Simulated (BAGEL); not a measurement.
# doublet C2H4BFN: levels of theory compared

Wanted: a comparison of 3 runs (UHF/3-21G, ROHF/6-31G*, ROHF/cc-pVDZ) of doublet C2H4BFN. 

Program for the calculation: BAGEL 1.2.2.

### 1 The structure to begin with

C2H4BFN: 9 atoms, total charge 0, spin state doublet. SMILES of the parent species: `[BH3-]C(F)C#N`. The shape is that of a GFN2-xTB optimisation. That shape belongs to the parent species and isn't relaxed for this state.

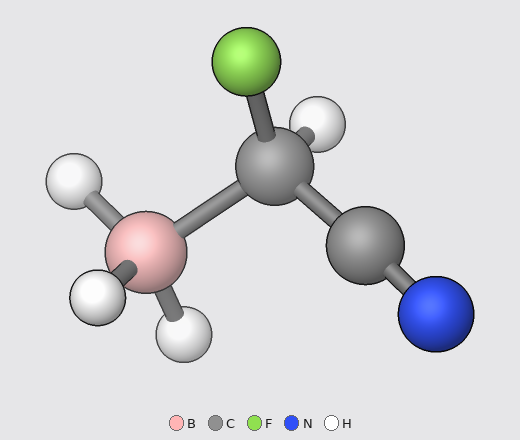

The structure, seen from a chosen angle (boron pink, carbon grey, fluorine green, nitrogen blue, hydrogen white).

### 2 A single-point energy at UHF/3-21G (density fitting with qzvpp-jkfit) (run 1)

job.json

```json
{ "bagel" : [

{
  "title" : "molecule",
  "basis" : "3-21g",
  "df_basis" : "qzvpp-jkfit",
  "angstrom" : true,
  "geometry" : [
    { "atom" : "B", "xyz" : [   -0.479790,   -0.930760,   -0.336810 ] },
    { "atom" : "C", "xyz" : [    0.457770,    0.225470,    0.455810 ] },
    { "atom" : "F", "xyz" : [    1.850390,   -0.003100,    0.350120 ] },
    { "atom" : "C", "xyz" : [    0.154470,    1.519770,   -0.043480 ] },
    { "atom" : "N", "xyz" : [   -0.136530,    2.548170,   -0.475450 ] },
    { "atom" : "H", "xyz" : [   -1.636410,   -0.637310,   -0.116920 ] },
    { "atom" : "H", "xyz" : [   -0.211420,   -2.003380,    0.152660 ] },
    { "atom" : "H", "xyz" : [   -0.243940,   -0.911650,   -1.519040 ] },
    { "atom" : "H", "xyz" : [    0.245470,    0.192800,    1.533130 ] }
  ]
},
{ "title" : "uhf", "nopen" : 1 },
{ "title" : "print", "file" : "orbitals.molden", "orbitals" : true }

]}
```

Run with:

```
$ BAGEL_NUM_THREADS=1 BAGEL job.json > job.out
```

What it wrote:

```text
* using 1 threads per process

  ===============================================================
  ===============================================================

  *** Geometry ***

  { "atom" : "B", "xyz" : [     -0.906672,     -1.758881,     -0.636479 ] },
  { "atom" : "C", "xyz" : [      0.865060,      0.426077,      0.861356 ] },
  { "atom" : "F", "xyz" : [      3.496730,     -0.005858,      0.661631 ] },
[... 5 lines of this table left out ...]
  { "atom" : "H", "xyz" : [      0.463871,      0.364339,      2.897196 ] },

  Number of auxiliary basis functions:      451

  Since a DF basis is specified, we compute 2- and 3-index integrals:
    o Being stored without compression. Storage requirement is 0.010 GB

  Number of basis functions:       53
  Number of electrons      :       37

    * METHOD: MOLECULE                             0.13

  *** Open-shell HF ***

  === Nuclear Repulsion ===
   145.6877727513

      * DIIS with orbital gradients will be used.

  === UHF iteration (3-21g) ===
      0       -254.83116028          0.05727853           0.05
      1       -254.91062770          0.05101619           0.05
      2       -254.92915582          0.04894147           0.05
[... 35 lines of this table left out ...]
     38       -255.04497859          0.00000001           0.06
    * SCF iteration converged.

    * S^2 (UHF) is 0.9179

    * Permanent dipole moment:
           (   -0.068809,    -0.126579,    -0.924456) a.u.

    * METHOD: UHF                                  2.12

    * METHOD: PRINT                                0.01

  ===============================================================
```

It took 2.5 s on 1 thread of Arm Neoverse V2, shared host.

### 3 A single-point energy at ROHF/6-31G(d) (density fitting with qzvpp-jkfit, spherical functions) (run 2)

calc.json

```json
{ "bagel": [

{
  "title": "molecule",
  "basis": "6-31gs.json",
  "df_basis": "qzvpp-jkfit",
  "angstrom": true,
  "geometry": [
    { "atom": "B", "xyz": [      -0.479790,      -0.930760,      -0.336810 ] },
    { "atom": "C", "xyz": [       0.457770,       0.225470,       0.455810 ] },
    { "atom": "F", "xyz": [       1.850390,      -0.003100,       0.350120 ] },
    { "atom": "C", "xyz": [       0.154470,       1.519770,      -0.043480 ] },
    { "atom": "N", "xyz": [      -0.136530,       2.548170,      -0.475450 ] },
    { "atom": "H", "xyz": [      -1.636410,      -0.637310,      -0.116920 ] },
    { "atom": "H", "xyz": [      -0.211420,      -2.003380,       0.152660 ] },
    { "atom": "H", "xyz": [      -0.243940,      -0.911650,      -1.519040 ] },
    { "atom": "H", "xyz": [       0.245470,       0.192800,       1.533130 ] }
  ]
},

{ "title": "rohf", "nopen": 1 },

{ "title": "print", "file": "orbitals.molden", "orbitals": true }

]}
```

The basis set 6-31G* is read from a file made from the Basis Set Exchange's data (not shown).

Run with:

```
$ BAGEL_NUM_THREADS=1 BAGEL calc.json > calc.out
```

What it wrote:

```text
* using 1 threads per process

  ===============================================================
  ===============================================================

  *** Geometry ***

  { "atom" : "B", "xyz" : [     -0.906672,     -1.758881,     -0.636479 ] },
  { "atom" : "C", "xyz" : [      0.865060,      0.426077,      0.861356 ] },
  { "atom" : "F", "xyz" : [      3.496730,     -0.005858,      0.661631 ] },
[... 5 lines of this table left out ...]
  { "atom" : "H", "xyz" : [      0.463871,      0.364339,      2.897196 ] },

  Number of auxiliary basis functions:      451

  Since a DF basis is specified, we compute 2- and 3-index integrals:
    o Being stored without compression. Storage requirement is 0.022 GB

  Number of basis functions:       78
  Number of electrons      :       37

    * METHOD: MOLECULE                             0.18

  *** Open-shell HF ***

  === Nuclear Repulsion ===
   145.6877727513

      * DIIS with orbital gradients will be used.

  === ROHF iteration (6-31gs.json) ===
      0       -256.16919441          0.04909159           0.09
      1       -256.25570525          0.04542219           0.09
      2       -256.27835341          0.04216091           0.09
[... 26 lines of this table left out ...]
     29       -256.44743317          0.00000001           0.09
    * SCF iteration converged.

    * S^2 (ROHF) is 0.7500

    * Permanent dipole moment:
           (   -0.138636,     0.080903,    -0.951331) a.u.

    * METHOD: ROHF                                 2.73

    * METHOD: PRINT                                0.01

  ===============================================================
```

It took 3.3 s on 1 thread of Arm Neoverse V2, shared host; peak memory 0.098 GiB.

### 4 A single-point energy at ROHF/cc-pVDZ (density fitting with qzvpp-jkfit) (run 3)

hf.json

```json
{ "bagel" : [

{
  "title" : "molecule",
  "basis" : "cc-pvdz.json",
  "df_basis" : "qzvpp-jkfit",
  "angstrom" : true,
  "geometry" : [
    { "atom" : "B", "xyz" : [   -0.479790,   -0.930760,   -0.336810 ] },
    { "atom" : "C", "xyz" : [    0.457770,    0.225470,    0.455810 ] },
    { "atom" : "F", "xyz" : [    1.850390,   -0.003100,    0.350120 ] },
    { "atom" : "C", "xyz" : [    0.154470,    1.519770,   -0.043480 ] },
    { "atom" : "N", "xyz" : [   -0.136530,    2.548170,   -0.475450 ] },
    { "atom" : "H", "xyz" : [   -1.636410,   -0.637310,   -0.116920 ] },
    { "atom" : "H", "xyz" : [   -0.211420,   -2.003380,    0.152660 ] },
    { "atom" : "H", "xyz" : [   -0.243940,   -0.911650,   -1.519040 ] },
    { "atom" : "H", "xyz" : [    0.245470,    0.192800,    1.533130 ] }
  ]
},
{ "title" : "rohf", "nopen" : 1 },
{ "title" : "print", "file" : "orbitals.molden", "orbitals" : true }

]}
```

The basis set cc-pVDZ is read from a file made from the Basis Set Exchange's data (not shown).

Run with:

```
$ BAGEL_NUM_THREADS=1 BAGEL hf.json > hf.out
```

What it wrote:

```text
* using 1 threads per process

  ===============================================================
  ===============================================================

  *** Geometry ***

  { "atom" : "B", "xyz" : [     -0.906672,     -1.758881,     -0.636479 ] },
  { "atom" : "C", "xyz" : [      0.865060,      0.426077,      0.861356 ] },
  { "atom" : "F", "xyz" : [      3.496730,     -0.005858,      0.661631 ] },
[... 5 lines of this table left out ...]
  { "atom" : "H", "xyz" : [      0.463871,      0.364339,      2.897196 ] },

  Number of auxiliary basis functions:      451

  Since a DF basis is specified, we compute 2- and 3-index integrals:
    o Being stored without compression. Storage requirement is 0.029 GB

  Number of basis functions:       90
  Number of electrons      :       37

    * METHOD: MOLECULE                             0.19

  *** Open-shell HF ***

  === Nuclear Repulsion ===
   145.6877727513

      * DIIS with orbital gradients will be used.

  === ROHF iteration (cc-pvdz.json) ===
      0       -256.21812338          0.03447325           0.09
      1       -256.32550609          0.03063113           0.09
      2       -256.34672534          0.02744421           0.09
[... 25 lines of this table left out ...]
     28       -256.46755932          0.00000001           0.10
    * SCF iteration converged.

    * S^2 (ROHF) is 0.7500

    * Permanent dipole moment:
           (   -0.089779,     0.083242,    -0.930793) a.u.

    * METHOD: ROHF                                 2.90

    * METHOD: PRINT                                0.02

  ===============================================================
```

Wall time 3.6 s (1 thread of Arm Neoverse V2, shared host); peak memory 0.11 GiB.

### 5 The series

```
run                                                                level  energy (Eh)  dipole moment (D)   ⟨S²⟩  wall time
  1                         UHF/3-21G (density fitting with qzvpp-jkfit)  -255.044979               2.38  0.918      2.5 s
  2  ROHF/6-31G* (density fitting with qzvpp-jkfit, spherical functions)  -256.447433               2.45  0.750      3.3 s
  3                      ROHF/cc-pVDZ (density fitting with qzvpp-jkfit)  -256.467559               2.39  0.750      3.6 s
```

### 6 Results

| quantity | value |
| --- | --- |
| run 3: total energy | -256.46756 Eh |
| run 3: dipole moment | 2.39 D |
| run 3: ⟨S²⟩ | 0.750 |

In words: The dipole moment runs from 2.38 D (UHF/3-21G) to 2.45 D (ROHF/6-31G*). The two ends differ in method and basis. Spin contamination of the reference: run 1 ⟨S²⟩ = 0.92. All runs together took 9.5 s, the longest 3.6 s.
